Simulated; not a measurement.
Molecular dynamics, with input and output: SnH3Cl (part 1 of 3)

The run: molecular dynamics of SnH3Cl. Method and program: RKS PBE0/def2-SVP.

It belongs to a series of runs on one base structure; here: dynamics from the highest image of the converged band. Figures and captions count atoms from 1; the log counts them from 0 in places.

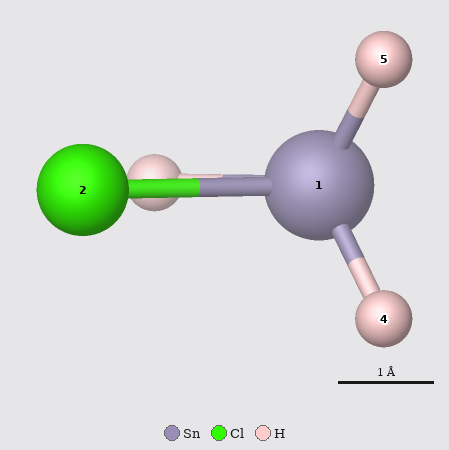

The structure as given in the input (ball-and-stick view, seen on its broad side; atoms are numbered from 1 in the order of the input). Sticks mark near contacts.

## The input
```yaml
crystal:
  periodic: [false, false, false]
  atoms:
    - { symbol: Sn, position_ang: [0.248425, -1.0e-06, -0.445101] }
    - { symbol: Cl, position_ang: [1.313646, -1.0e-06, 2.009332] }
    - { symbol: H, position_ang: [1.847012, 1.0e-06, 0.403821] }
    - { symbol: H, position_ang: [-0.808241, 1.366713, -0.349828] }
    - { symbol: H, position_ang: [-0.808242, -1.366713, -0.349826] }
basis:
  gaussian: { orbitals: def2-SVP }
hamiltonian:
  xc: pbe0
md:
  timestep: 0.5
  n_steps: 200
  ensemble: nve
  temperature: 100.0
  initial_velocities: maxwell_boltzmann
  seed: 2621
```

Hardware: 1 thread of Arm Neoverse N1, 24 GiB of memory available, shared host.

Command:
```bash
dft run input.yaml --threads 1 --pin off --max-ram 2048MiB --backend cpu --events-out ev --progress --plain --runs-dir out
```

## Output
```
Engine: dft, aarch64-unknown-linux-gnu
Functional definition: PBE0
  parameter a = 0.25
  parameter kappa = 0.804
  parameter beta = 0.06672455060314922
  exchange = (1 - a)*pbe_x(kappa = kappa, mu = beta*pi^2/3) + a*exact_x
  correlation = pbe_c(beta = beta)
708 factors; integrals over basis functions are off by at most 2.8e-4 eV
mean field evaluation 1: about -18392.7767 eV, gradient 1.3e1 eV
mean field evaluation 2: about -18391.8974 eV, gradient 2.1e1 eV
mean field evaluation 4: about -18393.3415 eV, gradient 6.7e-1 eV
mean field evaluation 8: about -18393.3420 eV, gradient 5.6e-3 eV
mean field -18393.34201086 eV, -675.9428514441 hartree, gradient 8.2e-5 eV, S^2 0.000000; 0 other end points of the search recorded, 0 dependent functions left out
the calculation of the forces begins
reference -18393.34203577 eV, -675.9428523595 hartree; 21, 21 occupied and 38, 38 virtual orbitals, 708 factors
md step     0: t =     0.00 fs  T =   100.0 K  F+E_penalty+E_count = -18393.34201086 eV  E_kin = 0.038778 eV  conserved = -18393.30323286 eV  (24 SCF iters)
these checks for a lower state are left out or cut short: starts, cluster_reference, orbital_swaps, neighbouring_geometries, increment
708 factors; integrals over basis functions are off by at most 2.8e-4 eV
mean field evaluation 16: about -18393.3430 eV, gradient 4.6e-4 eV
mean field -18393.34157140 eV, -675.9428352942 hartree, gradient 1.5e-5 eV, S^2 0.000000; 0 other end points of the search recorded, 0 dependent functions left out
the calculation of the forces begins
reference -18393.34159632 eV, -675.9428362102 hartree; 21, 21 occupied and 38, 38 virtual orbitals, 708 factors
md step     1: t =     0.50 fs  T =    98.9 K  F+E_penalty+E_count = -18393.34157140 eV  E_kin = 0.038341 eV  conserved = -18393.30323002 eV  (28 SCF iters)
[... from here on the SCF iterations and repeated set-up lines of each step are left out, up to the last step ...]
md step     2: t =     1.00 fs  T =    95.6 K  F+E_penalty+E_count = -18393.34027569 eV  E_kin = 0.037054 eV  conserved = -18393.30322148 eV  (28 SCF iters)
md step     3: t =     1.50 fs  T =    90.4 K  F+E_penalty+E_count = -18393.33826053 eV  E_kin = 0.035052 eV  conserved = -18393.30320804 eV  (28 SCF iters)
md step     4: t =     2.00 fs  T =    83.9 K  F+E_penalty+E_count = -18393.33573849 eV  E_kin = 0.032547 eV  conserved = -18393.30319151 eV  (23 SCF iters)
md step     5: t =     2.50 fs  T =    76.8 K  F+E_penalty+E_count = -18393.33297310 eV  E_kin = 0.029799 eV  conserved = -18393.30317361 eV  (23 SCF iters)
md step     6: t =     3.00 fs  T =    69.9 K  F+E_penalty+E_count = -18393.33024971 eV  E_kin = 0.027093 eV  conserved = -18393.30315635 eV  (23 SCF iters)
md step     7: t =     3.50 fs  T =    63.7 K  F+E_penalty+E_count = -18393.32784326 eV  E_kin = 0.024702 eV  conserved = -18393.30314168 eV  (23 SCF iters)
md step     8: t =     4.00 fs  T =    58.9 K  F+E_penalty+E_count = -18393.32598727 eV  E_kin = 0.022856 eV  conserved = -18393.30313125 eV  (22 SCF iters)
md step     9: t =     4.50 fs  T =    56.0 K  F+E_penalty+E_count = -18393.32484768 eV  E_kin = 0.021721 eV  conserved = -18393.30312622 eV  (20 SCF iters)
md step    10: t =     5.00 fs  T =    55.1 K  F+E_penalty+E_count = -18393.32450455 eV  E_kin = 0.021377 eV  conserved = -18393.30312710 eV  (21 SCF iters)
md step    11: t =     5.50 fs  T =    56.2 K  F+E_penalty+E_count = -18393.32494397 eV  E_kin = 0.021810 eV  conserved = -18393.30313371 eV  (21 SCF iters)
md step    12: t =     6.00 fs  T =    59.1 K  F+E_penalty+E_count = -18393.32606101 eV  E_kin = 0.022916 eV  conserved = -18393.30314518 eV  (22 SCF iters)
md step    13: t =     6.50 fs  T =    63.2 K  F+E_penalty+E_count = -18393.32767345 eV  E_kin = 0.024513 eV  conserved = -18393.30316010 eV  (22 SCF iters)
md step    14: t =     7.00 fs  T =    68.0 K  F+E_penalty+E_count = -18393.32954451 eV  E_kin = 0.026368 eV  conserved = -18393.30317663 eV  (23 SCF iters)
md step    15: t =     7.50 fs  T =    72.8 K  F+E_penalty+E_count = -18393.33141178 eV  E_kin = 0.028219 eV  conserved = -18393.30319278 eV  (23 SCF iters)
md step    16: t =     8.00 fs  T =    76.9 K  F+E_penalty+E_count = -18393.33301911 eV  E_kin = 0.029813 eV  conserved = -18393.30320656 eV  (23 SCF iters)
md step    17: t =     8.50 fs  T =    79.8 K  F+E_penalty+E_count = -18393.33414777 eV  E_kin = 0.030931 eV  conserved = -18393.30321635 eV  (28 SCF iters)
md step    18: t =     9.00 fs  T =    81.0 K  F+E_penalty+E_count = -18393.33464319 eV  E_kin = 0.031422 eV  conserved = -18393.30322087 eV  (28 SCF iters)
md step    19: t =     9.50 fs  T =    80.5 K  F+E_penalty+E_count = -18393.33443463 eV  E_kin = 0.031215 eV  conserved = -18393.30321937 eV  (24 SCF iters)
md step    20: t =    10.00 fs  T =    78.2 K  F+E_penalty+E_count = -18393.33354570 eV  E_kin = 0.030334 eV  conserved = -18393.30321210 eV  (27 SCF iters)
md step    21: t =    10.50 fs  T =    74.5 K  F+E_penalty+E_count = -18393.33209308 eV  E_kin = 0.028893 eV  conserved = -18393.30319967 eV  (23 SCF iters)
md step    22: t =    11.00 fs  T =    69.9 K  F+E_penalty+E_count = -18393.33027529 eV  E_kin = 0.027092 eV  conserved = -18393.30318343 eV  (23 SCF iters)
md step    23: t =    11.50 fs  T =    64.9 K  F+E_penalty+E_count = -18393.32835100 eV  E_kin = 0.025186 eV  conserved = -18393.30316520 eV  (23 SCF iters)
md step    24: t =    12.00 fs  T =    60.5 K  F+E_penalty+E_count = -18393.32661037 eV  E_kin = 0.023463 eV  conserved = -18393.30314723 eV  (22 SCF iters)
md step    25: t =    12.50 fs  T =    57.3 K  F+E_penalty+E_count = -18393.32534171 eV  E_kin = 0.022211 eV  conserved = -18393.30313116 eV  (22 SCF iters)
md step    26: t =    13.00 fs  T =    55.9 K  F+E_penalty+E_count = -18393.32480070 eV  E_kin = 0.021682 eV  conserved = -18393.30311892 eV  (22 SCF iters)
md step    27: t =    13.50 fs  T =    56.9 K  F+E_penalty+E_count = -18393.32518301 eV  E_kin = 0.022071 eV  conserved = -18393.30311151 eV  (22 SCF iters)
md step    28: t =    14.00 fs  T =    60.6 K  F+E_penalty+E_count = -18393.32660736 eV  E_kin = 0.023498 eV  conserved = -18393.30310933 eV  (22 SCF iters)
md step    29: t =    14.50 fs  T =    67.0 K  F+E_penalty+E_count = -18393.32910979 eV  E_kin = 0.025998 eV  conserved = -18393.30311201 eV  (22 SCF iters)
md step    30: t =    15.00 fs  T =    76.2 K  F+E_penalty+E_count = -18393.33265004 eV  E_kin = 0.029532 eV  conserved = -18393.30311821 eV  (22 SCF iters)
md step    31: t =    15.50 fs  T =    87.7 K  F+E_penalty+E_count = -18393.33712993 eV  E_kin = 0.034003 eV  conserved = -18393.30312663 eV  (23 SCF iters)
md step    32: t =    16.00 fs  T =   101.3 K  F+E_penalty+E_count = -18393.34241770 eV  E_kin = 0.039283 eV  conserved = -18393.30313510 eV  (23 SCF iters)
md step    33: t =    16.50 fs  T =   116.7 K  F+E_penalty+E_count = -18393.34837903 eV  E_kin = 0.045237 eV  conserved = -18393.30314216 eV  (27 SCF iters)
md step    34: t =    17.00 fs  T =   133.5 K  F+E_penalty+E_count = -18393.35490531 eV  E_kin = 0.051759 eV  conserved = -18393.30314601 eV  (27 SCF iters)
md step    35: t =    17.50 fs  T =   151.6 K  F+E_penalty+E_count = -18393.36194047 eV  E_kin = 0.058795 eV  conserved = -18393.30314545 eV  (27 SCF iters)
md step    36: t =    18.00 fs  T =   171.1 K  F+E_penalty+E_count = -18393.36950067 eV  E_kin = 0.066361 eV  conserved = -18393.30313974 eV  (27 SCF iters)
md step    37: t =    18.50 fs  T =   192.3 K  F+E_penalty+E_count = -18393.37768680 eV  E_kin = 0.074558 eV  conserved = -18393.30312874 eV  (27 SCF iters)
md step    38: t =    19.00 fs  T =   215.5 K  F+E_penalty+E_count = -18393.38668842 eV  E_kin = 0.083576 eV  conserved = -18393.30311246 eV  (27 SCF iters)
md step    39: t =    19.50 fs  T =   241.6 K  F+E_penalty+E_count = -18393.39678152 eV  E_kin = 0.093690 eV  conserved = -18393.30309161 eV  (23 SCF iters)
md step    40: t =    20.00 fs  T =   271.4 K  F+E_penalty+E_count = -18393.40831896 eV  E_kin = 0.105252 eV  conserved = -18393.30306704 eV  (27 SCF iters)
md step    41: t =    20.50 fs  T =   306.0 K  F+E_penalty+E_count = -18393.42171680 eV  E_kin = 0.118677 eV  conserved = -18393.30303982 eV  (27 SCF iters)
md step    42: t =    21.00 fs  T =   346.7 K  F+E_penalty+E_count = -18393.43743734 eV  E_kin = 0.134426 eV  conserved = -18393.30301112 eV  (27 SCF iters)
md step    43: t =    21.50 fs  T =   394.5 K  F+E_penalty+E_count = -18393.45597004 eV  E_kin = 0.152988 eV  conserved = -18393.30298220 eV  (26 SCF iters)
md step    44: t =    22.00 fs  T =   450.9 K  F+E_penalty+E_count = -18393.47781107 eV  E_kin = 0.174857 eV  conserved = -18393.30295446 eV  (26 SCF iters)
md step    45: t =    22.50 fs  T =   517.1 K  F+E_penalty+E_count = -18393.50344101 eV  E_kin = 0.200512 eV  conserved = -18393.30292949 eV  (26 SCF iters)
md step    46: t =    23.00 fs  T =   594.1 K  F+E_penalty+E_count = -18393.53330009 eV  E_kin = 0.230391 eV  conserved = -18393.30290915 eV  (26 SCF iters)
md step    47: t =    23.50 fs  T =   683.0 K  F+E_penalty+E_count = -18393.56775993 eV  E_kin = 0.264864 eV  conserved = -18393.30289576 eV  (26 SCF iters)
md step    48: t =    24.00 fs  T =   784.5 K  F+E_penalty+E_count = -18393.60709077 eV  E_kin = 0.304199 eV  conserved = -18393.30289181 eV  (26 SCF iters)
md step    49: t =    24.50 fs  T =   898.8 K  F+E_penalty+E_count = -18393.65142590 eV  E_kin = 0.348526 eV  conserved = -18393.30290010 eV  (26 SCF iters)
md step    50: t =    25.00 fs  T =  1025.8 K  F+E_penalty+E_count = -18393.70072521 eV  E_kin = 0.397802 eV  conserved = -18393.30292315 eV  (26 SCF iters)
md step    51: t =    25.50 fs  T =  1165.0 K  F+E_penalty+E_count = -18393.75474424 eV  E_kin = 0.451782 eV  conserved = -18393.30296266 eV  (26 SCF iters)
md step    52: t =    26.00 fs  T =  1315.2 K  F+E_penalty+E_count = -18393.81301648 eV  E_kin = 0.509998 eV  conserved = -18393.30301887 eV  (25 SCF iters)
md step    53: t =    26.50 fs  T =  1474.5 K  F+E_penalty+E_count = -18393.87485632 eV  E_kin = 0.571766 eV  conserved = -18393.30309029 eV  (26 SCF iters)
md step    54: t =    27.00 fs  T =  1640.7 K  F+E_penalty+E_count = -18393.93938638 eV  E_kin = 0.636212 eV  conserved = -18393.30317393 eV  (25 SCF iters)
md step    55: t =    27.50 fs  T =  1811.1 K  F+E_penalty+E_count = -18394.00558438 eV  E_kin = 0.702318 eV  conserved = -18393.30326601 eV  (24 SCF iters)
md step    56: t =    28.00 fs  T =  1983.0 K  F+E_penalty+E_count = -18394.07234036 eV  E_kin = 0.768978 eV  conserved = -18393.30336233 eV  (24 SCF iters)
md step    57: t =    28.50 fs  T =  2153.4 K  F+E_penalty+E_count = -18394.13851723 eV  E_kin = 0.835059 eV  conserved = -18393.30345842 eV  (23 SCF iters)
md step    58: t =    29.00 fs  T =  2319.5 K  F+E_penalty+E_count = -18394.20300884 eV  E_kin = 0.899458 eV  conserved = -18393.30355094 eV  (24 SCF iters)
md step    59: t =    29.50 fs  T =  2478.6 K  F+E_penalty+E_count = -18394.26478270 eV  E_kin = 0.961145 eV  conserved = -18393.30363752 eV  (24 SCF iters)
md step    60: t =    30.00 fs  T =  2628.3 K  F+E_penalty+E_count = -18394.32290742 eV  E_kin = 1.019192 eV  conserved = -18393.30371558 eV  (24 SCF iters)
md step    61: t =    30.50 fs  T =  2766.5 K  F+E_penalty+E_count = -18394.37657450 eV  E_kin = 1.072790 eV  conserved = -18393.30378452 eV  (24 SCF iters)
md step    62: t =    31.00 fs  T =  2891.5 K  F+E_penalty+E_count = -18394.42509891 eV  E_kin = 1.121254 eV  conserved = -18393.30384516 eV  (25 SCF iters)
md step    63: t =    31.50 fs  T =  3001.7 K  F+E_penalty+E_count = -18394.46791080 eV  E_kin = 1.164016 eV  conserved = -18393.30389515 eV  (25 SCF iters)
md step    64: t =    32.00 fs  T =  3096.2 K  F+E_penalty+E_count = -18394.50457385 eV  E_kin = 1.200640 eV  conserved = -18393.30393345 eV  (28 SCF iters)
md step    65: t =    32.50 fs  T =  3174.1 K  F+E_penalty+E_count = -18394.53479970 eV  E_kin = 1.230841 eV  conserved = -18393.30395918 eV  (28 SCF iters)
md step    66: t =    33.00 fs  T =  3235.1 K  F+E_penalty+E_count = -18394.55845995 eV  E_kin = 1.254489 eV  conserved = -18393.30397075 eV  (28 SCF iters)
md step    67: t =    33.50 fs  T =  3279.3 K  F+E_penalty+E_count = -18394.57560284 eV  E_kin = 1.271635 eV  conserved = -18393.30396825 eV  (28 SCF iters)
md step    68: t =    34.00 fs  T =  3307.3 K  F+E_penalty+E_count = -18394.58645749 eV  E_kin = 1.282506 eV  conserved = -18393.30395187 eV  (28 SCF iters)
md step    69: t =    34.50 fs  T =  3320.2 K  F+E_penalty+E_count = -18394.59143051 eV  E_kin = 1.287507 eV  conserved = -18393.30392322 eV  (28 SCF iters)
md step    70: t =    35.00 fs  T =  3319.4 K  F+E_penalty+E_count = -18394.59108507 eV  E_kin = 1.287200 eV  conserved = -18393.30388462 eV  (28 SCF iters)
md step    71: t =    35.50 fs  T =  3306.7 K  F+E_penalty+E_count = -18394.58610594 eV  E_kin = 1.282267 eV  conserved = -18393.30383903 eV  (27 SCF iters)
md step    72: t =    36.00 fs  T =  3284.0 K  F+E_penalty+E_count = -18394.57725686 eV  E_kin = 1.273467 eV  conserved = -18393.30378982 eV  (28 SCF iters)
md step    73: t =    36.50 fs  T =  3253.4 K  F+E_penalty+E_count = -18394.56533159 eV  E_kin = 1.261591 eV  conserved = -18393.30374033 eV  (28 SCF iters)
md step    74: t =    37.00 fs  T =  3216.8 K  F+E_penalty+E_count = -18394.55110484 eV  E_kin = 1.247411 eV  conserved = -18393.30369349 eV  (28 SCF iters)
md step    75: t =    37.50 fs  T =  3176.1 K  F+E_penalty+E_count = -18394.53528710 eV  E_kin = 1.231635 eV  conserved = -18393.30365193 eV  (23 SCF iters)
md step    76: t =    38.00 fs  T =  3132.9 K  F+E_penalty+E_count = -18394.51848396 eV  E_kin = 1.214866 eV  conserved = -18393.30361790 eV  (28 SCF iters)
md step    77: t =    38.50 fs  T =  3088.3 K  F+E_penalty+E_count = -18394.50116623 eV  E_kin = 1.197574 eV  conserved = -18393.30359208 eV  (23 SCF iters)
md step    78: t =    39.00 fs  T =  3043.2 K  F+E_penalty+E_count = -18394.48365528 eV  E_kin = 1.180080 eV  conserved = -18393.30357516 eV  (23 SCF iters)
md step    79: t =    39.50 fs  T =  2998.0 K  F+E_penalty+E_count = -18394.46611380 eV  E_kin = 1.162546 eV  conserved = -18393.30356730 eV  (29 SCF iters)
md step    80: t =    40.00 fs  T =  2952.7 K  F+E_penalty+E_count = -18394.44855017 eV  E_kin = 1.144984 eV  conserved = -18393.30356665 eV  (30 SCF iters)
md step    81: t =    40.50 fs  T =  2907.0 K  F+E_penalty+E_count = -18394.43084352 eV  E_kin = 1.127272 eV  conserved = -18393.30357143 eV  (30 SCF iters)
md step    82: t =    41.00 fs  T =  2860.4 K  F+E_penalty+E_count = -18394.41277645 eV  E_kin = 1.109198 eV  conserved = -18393.30357836 eV  (30 SCF iters)
md step    83: t =    41.50 fs  T =  2812.2 K  F+E_penalty+E_count = -18394.39408392 eV  E_kin = 1.090500 eV  conserved = -18393.30358438 eV  (30 SCF iters)
md step    84: t =    42.00 fs  T =  2761.7 K  F+E_penalty+E_count = -18394.37450857 eV  E_kin = 1.070923 eV  conserved = -18393.30358588 eV  (30 SCF iters)
md step    85: t =    42.50 fs  T =  2708.4 K  F+E_penalty+E_count = -18394.35386084 eV  E_kin = 1.050282 eV  conserved = -18393.30357900 eV  (30 SCF iters)
md step    86: t =    43.00 fs  T =  2652.3 K  F+E_penalty+E_count = -18394.33208260 eV  E_kin = 1.028523 eV  conserved = -18393.30355985 eV  (30 SCF iters)
md step    87: t =    43.50 fs  T =  2593.7 K  F+E_penalty+E_count = -18394.30930967 eV  E_kin = 1.005785 eV  conserved = -18393.30352508 eV  (30 SCF iters)
md step    88: t =    44.00 fs  T =  2533.5 K  F+E_penalty+E_count = -18394.28592335 eV  E_kin = 0.982450 eV  conserved = -18393.30347349 eV  (30 SCF iters)
md step    89: t =    44.50 fs  T =  2473.5 K  F+E_penalty+E_count = -18394.26257475 eV  E_kin = 0.959169 eV  conserved = -18393.30340552 eV  (30 SCF iters)
```

Time and hardware: the PBE0/def2-SVP dynamics run behind this (5 atoms in its input) took 11 min of wall time on one thread of Arm Neoverse N1. The machine was shared, and the program was a development build.
